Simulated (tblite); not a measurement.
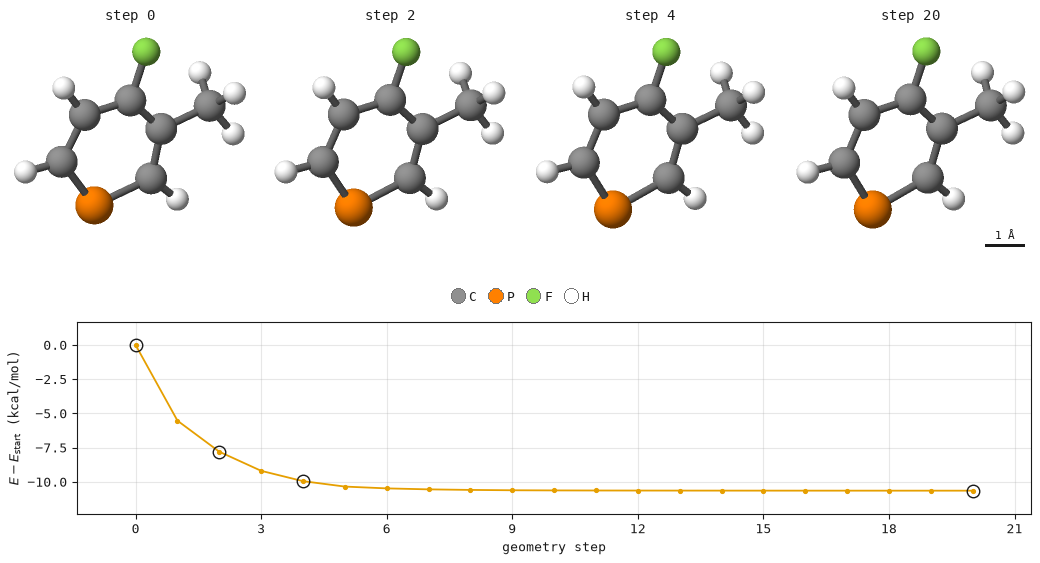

Frames of a relaxation of C6H6FP, marked on the history of the run. The picture is a ball-and-stick view, seen at a tilt.

Theory: GFN2-xTB geometry optimisation, gas phase (tblite). 

**Describe the path.**

The energy falls by 10.6 kcal/mol in 20 geometry steps. The largest moves after the best rigid fit, 0.12 Å, are those of P and H atoms. Largest moves by element: P 0.12 Å, H 0.12 Å, C 0.11 Å, F 0.02 Å. Among the contacts that change: C–H 1.127 → 1.090 Å, C–C 1.355 → 1.393 Å, C–F 1.375 → 1.356 Å, C–H 1.094 → 1.082 Å. Bond angles that change, for instance: C–C–P 115.9° → 126.8°, C–P–C 110.1° → 100.2°, P–C–C 116.6° → 125.0°. From step 0 to 2: the P atom moves most (0.06 Å), energy −7.79 kcal/mol. From step 2 to 4: the P atom moves most (0.05 Å), energy −2.15 kcal/mol. From step 4 to 20: an H atom moves most (0.05 Å), energy −0.69 kcal/mol.

Timing: the GFN2-xTB geometry optimisation behind this (14 atoms in its input) took 0.11 s of wall time on one thread of Intel Xeon Platinum 8559C, with a peak memory of 0.18 GiB. The host was shared with other jobs, which can slow a run.
